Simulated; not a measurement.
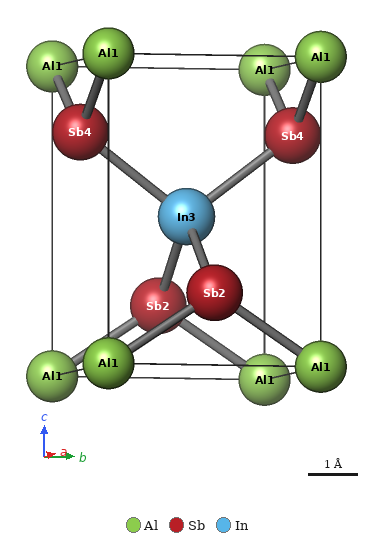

**Figure 1.** The structure as given in the input (ball-and-stick view of the cell of the calculation, seen at an oblique angle; atoms are numbered from 1 in the order of the input). An atom can appear more than once, as a periodic image.

AlInSb$_{2}$: single-point calculation

System: AlInSb$_{2}$ (P-4m2, 4 atoms in the cell).
Method: DFT, r2SCAN, plane waves, PAW, no spin polarisation.

The structure was built on a prototype by a generator; it need not be a known phase. Some settings of this run were made unusual or wrong on purpose. The geometry comes from this level: r2SCAN. Figures and captions count atoms from 1; the log counts them from 0 in places.

## Input file
```yaml
crystal:
  lattice:
    - [4.4978914046, 0.0, 0.0]
    - [0.0, 4.4978914046, 0.0]
    - [0.0, 0.0, 6.3585208573]
  atoms:
    - { symbol: Al, position: [0.0, 0.0, 0.0] }
    - { symbol: Sb, position: [0.0, 0.5, 0.2330292008] }
    - { symbol: In, position: [0.5, 0.5, 0.5] }
    - { symbol: Sb, position: [0.5, 0.0, 0.7669707992] }
kpoints:
  mp_grid: { grid: [1, 1, 1] }
hamiltonian:
  xc: r2scan
scf:
  occupations: { method: fixed }
output:
  optics:
    e_range: [0, 6]
    de: 0.2
    sigma: 0.03
    scissors: 0
    scheme: gaussian
    bands: auto
```

Run on 4 threads of Arm Neoverse V1, 24 GiB of memory available, shared host.

Launched with:
```bash
dft run input.yaml --threads 4 --pin off --max-ram 3686MiB --backend cpu --events-out ev --progress --plain --runs-dir out
```

## Log
```
Engine: dft, aarch64-unknown-linux-gnu
Pseudopotentials: kind: paw
Pseudopotential: Al, paw, valence charge 3, recommended cutoff 500 eV (meta_gga), Al.paw
Pseudopotential: Sb, paw, valence charge 15, recommended cutoff 500 eV (meta_gga), Sb.paw
Pseudopotential: In, paw, valence charge 13, recommended cutoff 500 eV (meta_gga), In.paw
Functional definition: r2SCAN
  parameter k0 = 0.174
  parameter k1 = 0.065
  parameter a1 = 4.9479
  exchange = r2scan_x(k0 = k0, k1 = k1, a1 = a1)
  correlation = r2scan_c
Crystal: 4 atoms, lattice volume = 128.639 Å³
Basis set: ecut = 500 eV, 3299 PW (Γ), exchange–correlation on 144×144×192 points (64 copies of the dense FFT grid, shifted against one another)
Bands: 28, of which v1, the nominal top of the filled ones, is band 23 counted from 1 (22 counted from 0)
Symmetry: 8 space group operations
Space group: P-4m2 (ITA 115), of the structure as read, at distance tolerance 5.0e-5 Å
k-points: 1
Non-local potential: Al, projectors of the file, l = 0: 2, l = 1: 2, l = 2: 1
Non-local potential: Sb, projectors of the file, l = 0: 2, l = 1: 2, l = 2: 2, l = 3: 2
Non-local potential: In, projectors of the file, l = 0: 2, l = 1: 2, l = 2: 2, l = 3: 2
PAW form: soft (Blöchl's): semilocal exchange-correlation on the pseudo side does not see the compensation charge
PAW frozen core: Al, regenerated for the run's functional (the file was generated under x = pbe(κ = 0.804, μ = 0.2195149727645171), c = pbe(β = 0.06672455060314922))
PAW frozen core: Sb, regenerated for the run's functional (the file was generated under x = pbe(κ = 0.804, μ = 0.2195149727645171), c = pbe(β = 0.06672455060314922))
PAW frozen core: In, regenerated for the run's functional (the file was generated under x = pbe(κ = 0.804, μ = 0.2195149727645171), c = pbe(β = 0.06672455060314922))
PAW one-centre angular grid: Al, 302 points (default); XC on 160 Gauss nodes
PAW one-centre angular grid: Sb, 590 points (default); XC on 160 Gauss nodes
PAW one-centre angular grid: In, 590 points (default); XC on 289 of its mesh's 2783 points in the sphere
Initial density: superposition of atomic densities (neutral atoms: chi_scale 0, normalization atom), corrected by the library's trained network
Initial wavefunctions: pseudopotential atomic-orbital guess
Functional: x = r2scan, c = r2scan; τ floored in thin density (d = 2e-4 eV/Å³)
SCF iter   1: F=—  HF=-19139.825811 eV  |F-HF|=—  |Δ(HF+E_count)|=         —  Δρ=2.73e-2  dr2=1.76e0  dr2_τ=3.69e-2  ethr=1.77e-3  ⟨swp⟩=5.0  Hψ=109  notcnv=0  defer=2
preconditioner: auto → Resta (q_TF=auto, 2.299 Å⁻¹)  ε∞=3.6  [insulator: Δε(μ)=0.899 eV  Ē_g=10.316 eV  n_scr=28 (ndim 8)  ℏωp=16.7 eV  f_vac=0.060  ε∞_Penn≈3.6]
SCF iter   2: F=—  HF=-19139.846944 eV  |F-HF|=—  |Δ(HF+E_count)|=   2.11e-2  Δρ=1.52e-2  dr2=4.21e-1  dr2_τ=3.97e-3  ethr=1.77e-3  ⟨swp⟩=2.0  Hψ=46  notcnv=0  defer=2
SCF iter   3: F=—  HF=-19139.865144 eV  |F-HF|=—  |Δ(HF+E_count)|=   1.82e-2  Δρ=3.92e-3  dr2=3.14e-2  dr2_τ=1.15e-3  ethr=9.15e-4  ⟨swp⟩=2.0  Hψ=35  notcnv=0  defer=2
SCF iter   4: F=—  HF=-19139.872239 eV  |F-HF|=—  |Δ(HF+E_count)|=   7.09e-3  Δρ=1.10e-3  dr2=2.32e-3  dr2_τ=4.57e-5  ethr=6.83e-5  ⟨swp⟩=3.0  Hψ=52  notcnv=0  defer=3
SCF iter   5: F=—  HF=-19139.873730 eV  |F-HF|=—  |Δ(HF+E_count)|=   1.49e-3  Δρ=2.48e-4  dr2=1.17e-4  dr2_τ=2.72e-6  ethr=5.04e-6  ⟨swp⟩=2.0  Hψ=37  notcnv=0  defer=3
SCF iter   6: F=—  HF=-19139.873783 eV  |F-HF|=—  |Δ(HF+E_count)|=   5.28e-5  Δρ=8.66e-5  dr2=1.19e-5  dr2_τ=2.41e-7  ethr=2.54e-7  ⟨swp⟩=2.0  Hψ=50  notcnv=0  defer=3
SCF iter   7: F=—  HF=-19139.873780 eV  |F-HF|=—  |Δ(HF+E_count)|=   3.25e-6  Δρ=1.98e-5  dr2=6.95e-7  dr2_τ=1.19e-8  ethr=2.59e-8  ⟨swp⟩=3.0  Hψ=50  notcnv=0  defer=1
SCF iter   8: F=—  HF=-19139.873803 eV  |F-HF|=—  |Δ(HF+E_count)|=   2.31e-5  Δρ=4.79e-6  dr2=4.10e-8  dr2_τ=6.78e-10  ethr=1.51e-9  ⟨swp⟩=3.0  Hψ=51  notcnv=0  defer=1
SCF iter   9: F=—  HF=-19139.873803 eV  |F-HF|=—  |Δ(HF+E_count)|=   5.08e-8  Δρ=1.69e-6  dr2=5.30e-9  dr2_τ=8.24e-11  ethr=8.92e-11  ⟨swp⟩=2.0  Hψ=40  notcnv=0  defer=1
SCF iter  10: F=—  HF=-19139.873803 eV  |F-HF|=—  |Δ(HF+E_count)|=   2.20e-9  Δρ=4.62e-7  dr2=4.70e-10  dr2_τ=8.87e-12  ethr=1.15e-11  ⟨swp⟩=2.0  Hψ=40  notcnv=0  defer=1
SCF iter  11: F=—  HF=-19139.873803 eV  |F-HF|=—  |Δ(HF+E_count)|=  3.93e-10  Δρ=1.33e-7  dr2=2.52e-11  dr2_τ=1.57e-12  ethr=1.02e-12  ⟨swp⟩=2.0  Hψ=50  notcnv=0  defer=1
SCF iter  12: F=-19139.873803 eV  HF=-19139.873803 eV  |F-HF|=1.46e-11  |Δ(HF+E_count)|=  2.91e-11  Δρ=3.71e-8  dr2=2.32e-12  dr2_τ=1.20e-13  ethr=1.00e-12  ⟨swp⟩=10.0  Hψ=121  notcnv=0
SCF 1 converged in 12 iterations: F = -19139.873803 eV  dr2 = 2.32e-12
  greatest PAW one-centre occupation: 0.993 electrons in one spin orbital (limit 2), on the Sb atom at site 1 (counted from 0), in its partial waves of l = 2
```

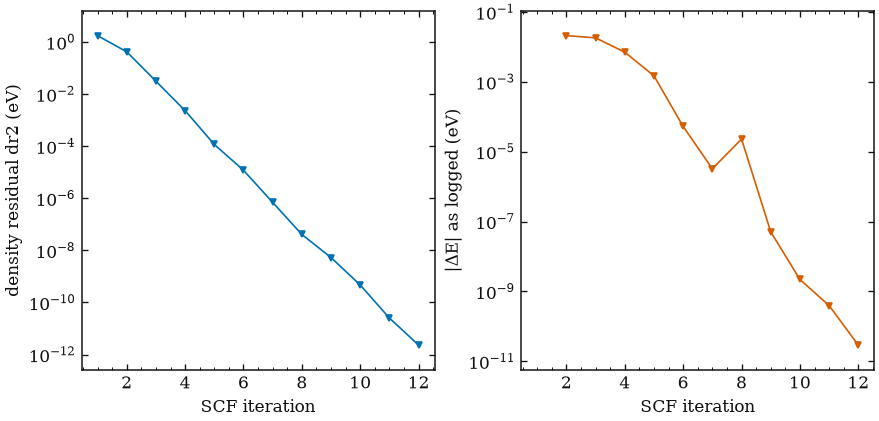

**Figure 2.** Convergence of the self-consistent field: density residual dr2 and size of the energy change against the SCF iteration. The residual falls at every step.

```
NSCF: frozen V_eff on 1 k-points
Optics k sum: 0 of 1 k-points
Optics k sum: 1 of 1 k-points
Optics k sum: 0 of 1 k-points
Optics k sum: 1 of 1 k-points
Optics k sum: 0 of 1 k-points
Optics k sum: 1 of 1 k-points
NSCF: frozen V_eff on 1 k-points
Optics k sum: 0 of 1 k-points
Optics k sum: 1 of 1 k-points
Optics k sum: 0 of 1 k-points
Optics k sum: 1 of 1 k-points
Optics k sum: 0 of 1 k-points
Optics k sum: 1 of 1 k-points
NSCF: frozen V_eff on 1 k-points
Optics k sum: 0 of 1 k-points
Optics k sum: 1 of 1 k-points
Optics k sum: 0 of 1 k-points
Optics k sum: 1 of 1 k-points
Optics k sum: 0 of 1 k-points
Optics k sum: 1 of 1 k-points
output.optics: what the bands over the 146 summed would add to eps1, eps2 and the energy-loss function is held between a lower and an upper bound (12 Lanczos steps). eps1, eps2 and their loss function (loss_summed_bands) are given on every row as the summed bands alone make them. Along an axis, on a row where the two bounds hold the loss function to about 1 % of the greater of itself and 0.5 % of |1/eps|, its cell (loss_completed) is given, with the completed eps1 and eps2 that it is formed of (a cell that is left empty reads nan in the table and null in the record). The two bounds hold it so along every axis on all 31 rows up to 6.000 eV. The run works to bound the rows up to 29.458 eV and no higher ones: a peak of the loss function over that energy may be left empty with no warning. To have the run work for it, set output.optics.bands.spectra_wanted_up_to to a higher energy. To bound the rows up to 29.458 eV, whichever of them the table shows (the first pass's bands fell short of that, or broke a premise of the two bounds), the run solved the spectra's band pass at 108, 132 and 146 bands: the last count reaches them. perfect_screening_sum, loss_f_sum_n_eff and, beside carriers, perfect_screening_limit are those of loss_summed_bands: over the bounded function the two sums would run over rows that are not all bounded, and lack what the bands left out lay past the top of the energy grid. Bounded is said of the bands left out alone, which are those that the basis at basis.ecutwfc holds: it says nothing of that cutoff, of the k-point mesh, of what the sum inside its cells errs by (eps2_relative_error), of the factors of all_electron_strengths, nor of how far the SCF is converged. The bands left out are taken at the k-points, and what their mean over the points' cells stands off that by is in neither bound: what is assumed of it, which the test of a row counts in, is 0.07 % of |eps| at the most among the values given; a lone k-point or star has no spread of its own, and two or three are taken to part by no less than one; an output.optics.nscf_kmesh whose points fall into four stars or more gives its own (unshifted, two points a side of a simple cubic cell, which gave two of 64 atoms their empty rows back, and three of a face- or body-centred one)
SCF converged after 12 iterations
Free energy (F): -19139.873803 eV
Harris-Foulkes:  -19139.873803 eV  (|F-HF|=1.46e-11)
Internal energy: -19139.873803 eV  (E = F + TS)
E sigma→0 (E₀):  -19139.873803 eV
Fermi energy:    6.809152 eV
--- Per-component energies (eV) ---
  E_band       = -470.632650
  E_kinetic    = 695.987826
  E_local      = -5338.419449  (includes V_loc(G=0)·N_el)
  E_nonlocal   = 1110.804984
  E_hartree    = 2366.668857
  E_xc         = -490.867088
  E_vxc        = -340.548330  (∫ρ·V_xc dr)
  E_paw        = -13874.694824  (= ΣΔE_a)
  E_vpaw       = -1353.459874  (= ΣTr[D̂ρ^β])
  E_aug_tail   = 0.000006  (compensation charges beyond the density's cutoff)
  E_vtau       = 21.664457  (kinetic-family band-sum trace: ∫τ·v_τ [+ j·A + Jᵃ·Aᵃ] dr)
  E_ewald      = -3611.271626
  E_core_change = 1.917512  (= ΣΔE_core)
  E_smearing   = -0.000000  (= −TS)
  E_closure    = -0.000000  (closes the sum)
  Σ components = -19139.873803   (vs F -19139.873803, Δ=0.00e0)
--- Band table (eV) ---
  k-point 0: bands = ["-21.5822", "-21.5809", "-21.5677", "-21.5677", "-21.5416", "-21.5416", "-21.4542", "-21.4517", "-21.4180", "-21.4151", "-8.8924", "-8.8490", "-8.8490", "-8.8305", "-8.7681", "-4.1022", "-1.9462", "0.8492", "4.4167", "4.4167", "6.7407", "6.8092", "6.8092", "7.6875", "8.2995", "8.4012", "9.8503", "9.8503"]
```

## File optics_head.txt
```
# E[eV]	eps2_xx	eps2_yy	eps2_zz	eps2_xy	eps2_xz	eps2_yz	eps1_xx	eps1_yy	eps1_zz	eps1_xy	eps1_xz	eps1_yz	loss_summed_bands_xx	loss_summed_bands_yy	loss_summed_bands_zz	eps1_completed_xx	eps1_completed_yy	eps1_completed_zz	eps2_completed_xx	eps2_completed_yy	eps2_completed_zz	loss_completed_xx	loss_co
# format = dft-optics/6
# eps_inf(xx yy zz) = 12.861765 12.861765 13.623448
# eps_inf_bands = all
# eps_inf_summed_bands(xx yy zz) = 12.850303 12.850303 13.610609
# eps_inf_completed(xx yy zz) = 12.861765 12.861765 13.623448
# k_sum = mesh_cells
# eps2_relative_error = 0.0961
# eps_inf_relative_error = 0.0245
# f_sum_n_eff(xx yy zz) = 50.529374 50.529374 50.366510 of n_electrons = 46.000000
# f_sum_n_eff_momentum_only(xx yy zz) = 19.659595 19.659595 19.826387
# loss_f_sum_n_eff(xx yy zz) = 50.518920 50.518920 50.357416
# perfect_screening_sum(xx yy zz) = 0.922181 0.922181 0.926528
# perfect_screening_sum_on_rows(xx yy zz) = 0.922310 0.922310 0.925029
# the maxima of the summed bands' own loss function (the loss_summed_bands columns) are measured between the rows too: peak_sampling_summed_bands says what part of their heights the rows count for, and missed_extrema_summed_bands lists those of which they count for under four fifths, the half width
# peak_sampling_summed_bands_xx(least_part_sampled least_sampled_at_ev n_extrema n_missed) = 7.488037e-1 1.2928295280643796 16 1
# missed_extrema_summed_bands_xx_0(kind at_ev height curvature_half_width_ev lorentzian_area_ev part_sampled) = finite 1.2928295280643796 6.139867e-3 1.602742e-1 3.091522e-3 7.488037e-1
# peak_sampling_summed_bands_yy(least_part_sampled least_sampled_at_ev n_extrema n_missed) = 7.488037e-1 1.2928295280643851 16 1
# missed_extrema_summed_bands_yy_0(kind at_ev height curvature_half_width_ev lorentzian_area_ev part_sampled) = finite 1.2928295280643851 6.139867e-3 1.602742e-1 3.091522e-3 7.488037e-1
# peak_sampling_summed_bands_zz(least_part_sampled least_sampled_at_ev n_extrema n_missed) = 6.994585e-1 3.5056369782028614 15 1
# missed_extrema_summed_bands_zz_0(kind at_ev height curvature_half_width_ev lorentzian_area_ev part_sampled) = finite 3.5056369782028614 2.507269e-2 1.439563e-1 1.133917e-2 6.994585e-1
# peak_sampling_completed and missed_extrema_completed say the same of the loss function that is bounded in the bands left out (the loss_completed columns), of its maxima between two points that are bounded alone
# peak_sampling_completed_xx(least_part_sampled least_sampled_at_ev n_extrema n_missed) = 7.488250e-1 1.2928300642430464 16 1
# missed_extrema_completed_xx_0(kind at_ev height curvature_half_width_ev lorentzian_area_ev part_sampled) = finite 1.2928300642430464 6.131019e-3 1.602842e-1 3.087259e-3 7.488250e-1
# peak_sampling_completed_yy(least_part_sampled least_sampled_at_ev n_extrema n_missed) = 7.488250e-1 1.2928300642430415 16 1
# missed_extrema_completed_yy_0(kind at_ev height curvature_half_width_ev lorentzian_area_ev part_sampled) = finite 1.2928300642430415 6.131019e-3 1.602842e-1 3.087259e-3 7.488250e-1
# peak_sampling_completed_zz(least_part_sampled least_sampled_at_ev n_extrema n_missed) = 6.996509e-1 3.505650726913161 15 1
# missed_extrema_completed_zz_0(kind at_ev height curvature_half_width_ev lorentzian_area_ev part_sampled) = finite 3.505650726913161 2.507027e-2 1.440012e-1 1.134162e-2 6.996509e-1
# n_bands = 146
# n_bands_set_by = photon_energy
# the loss_summed_bands columns' heights are not shown to be converged in n_bands (drawn for output.optics.bands)
# valid_up_to_ev = 34.665244
# least_direct_gap_ev = 8.783667e-1 at k(fractional) = 0.000000 0.000000 0.000000, k_point = 0, channel = 0, bands = 22 23 (counted from 0)
# evaluated_top_ev = 83.000000
# all_electron_strengths = true
# band_completion = completed
# the eps1, eps2 and loss_summed_bands columns, and eps_inf_summed_bands or eps1_interband_at_0, are the summed bands' own on every row. eps_inf is eps_inf_completed where that is given along all three axes. loss_summed_bands is the loss function of that eps1 and eps2 (beside carriers the total's).
# response = whole
# tolerance = 0.01
# method = lanczos_chains
# lanczos_steps = 12
# chains_run = together
# ended_by = wanted_rows_settled
# boundable_up_to_ev = 34.665244
# wanted_up_to_ev = 29.458354
# the run works to bound the rows up to wanted_up_to_ev and no higher ones, so that a peak of the completed columns over that energy may read nan with no warning: a higher spectra_wanted_up_to under output.optics.bands (a deck at auto types it in the place of auto) has the run work for it too
# change_inside_cells = 0.0007 (assumed)
# the bands left out are taken at the k-points, and what their mean over the points' cells stands off that by is in neither bound: this much, as a part of |eps| at the most among the values given, which the test of a row counts in (under method = linear_solves it holds an estimate of how far a sum a
# bound_at_0(xx yy zz) = bounded bounded bounded
# rows_by_bound_xx(bounded bounds_too_wide limited_by_band_error limited_by_mesh_spread above_boundable_range not_finite) = 31 0 0 0 0 0
# rows_by_bound_yy(bounded bounds_too_wide limited_by_band_error limited_by_mesh_spread above_boundable_range not_finite) = 31 0 0 0 0 0
# rows_by_bound_zz(bounded bounds_too_wide limited_by_band_error limited_by_mesh_spread above_boundable_range not_finite) = 31 0 0 0 0 0
# bounded_ranges_ev_xx = 0.000000-6.000000
# bounded_ranges_ev_yy = 0.000000-6.000000
# bounded_ranges_ev_zz = 0.000000-6.000000
```

## What the run reported

- outcome: converged
- space group (tolerance 0.01 Å): P-4m2 (115)
- electrons treated: 46
- free energy: −19139.8738 eV
- Fermi energy: 6.809 eV
- gap on the k-point mesh: 0.88 eV
- wall time: 37 s (CPU time 2.3 min)
- peak memory: 1.2 GiB

## What went wrong

Some settings of this run were drawn to be unusual or wrong. It converged; results that depend on the unusual settings are not reference values. So coarse a mesh can miss the band edges, so the true gap of this method can be much smaller, or zero.
